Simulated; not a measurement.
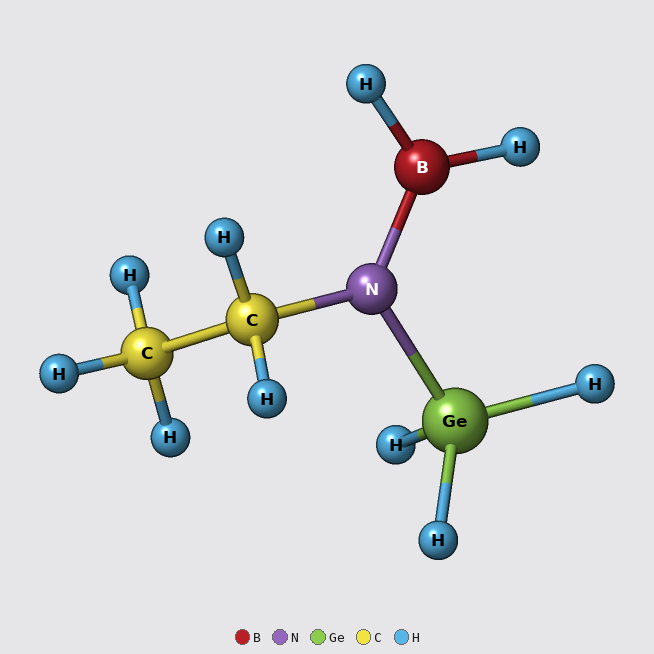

Harmonic vibrations computed with RKS PBE0-D4/def2-TZVP at a stationary point of the same level.

How many imaginary frequencies does it have?

A minimum: no imaginary frequency, and the lowest mode lies at 59 cm⁻¹.

List the wavenumbers.

39 modes: 59, 92, 185, 215, 279, 333, 420, 533, 580, 621, 636, 803, 838, 866, 878, 888, 994, 998, 1075, 1116, 1191, 1218, 1311, 1378, 1406, 1444, 1483, 1483, 1500, 2147, 2150, 2197, 2549, 2628, 3028, 3047, 3089, 3122, 3133 cm⁻¹.

Timing: the PBE0-D4/def2-TZVP vibrational analysis behind this (15 atoms in its input) took 2.6 min of wall time on one NVIDIA H100 GPU, with 2 threads of AMD EPYC 7R13. The host and GPU were shared, and the program was a development build.
